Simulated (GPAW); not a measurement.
# Polarising 1T-MnSe2 monolayer with a field along the normal

The dipole of the cell at several fields, atoms fixed. What does the strongest field give, and what length does the slope stand for?

**Method.** GPAW 26.7.0, plane waves (400 eV), PAW setups, PBE, 9×9 mesh, a dipole layer in the vacuum; geometry relaxed without an applied field with GPAW. The cell's area is 10.50 Å², and e/ε0 = 180.95 V Å.

The runs, one held back:

| field (V/Å) | dipole (e Å) |
| --- | --- |
| −0.2 | −0.0603 |
| −0.1 | −0.0301 |
| −0.05 | −0.0151 |
| 0.05 | 0.0151 |
| 0.1 | 0.0301 |
| 0.2 | 0.0603 |
| 0.3 | ? |

Q: What is the dipole at 0.3 V/Å?

A: A line through the 6 points has the slope α = 0.301 e Å per V/Å and the intercept p₀ = 0.0000 e Å (r.m.s. residual 3.1e−05). At 0.3 V/Å it gives p = 0.0000 + 0.301 × 0.3 = 0.0904 e Å; the run gives 0.0904 e Å, so the response stays linear to 0.0 % of the induced part. Dividing by ε0 and the area: α/(ε0 A) = 0.301 × 180.95 / 10.50 = 5.19 Å, against 2.88 Å between the outer nuclei.

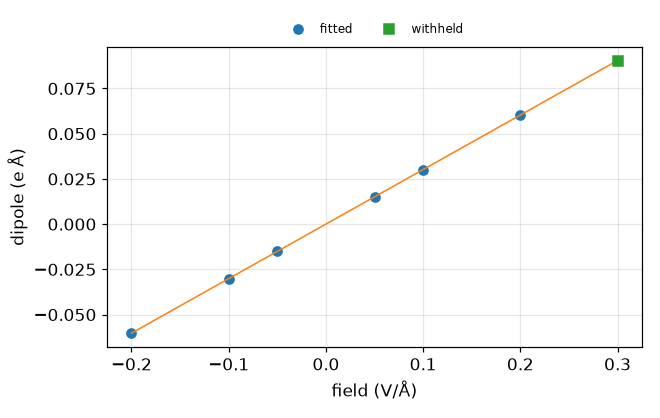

The line and the withheld run.

**Limits.** This is the electronic response alone; ions that move would add to it in polar layers. Spin-polarised runs started from parallel moments; another order may lie lower.

Wall times in the study that this comes from, which may hold more runs than are used here (GPAW, PBE, spin-polarised, MnSe2, 3 atoms, k-mesh 9×9), all on 1 thread of Intel Xeon Platinum 8581C at 2.10GHz (Emerald Rapids), shared host:

| run | cutoff | runs | wall time |
| --- | --- | --- | --- |
| relaxation | 600 eV | 1 | 3.2 min |
| whole script | 400 eV | 8 | 40 s to 2.5 min each |
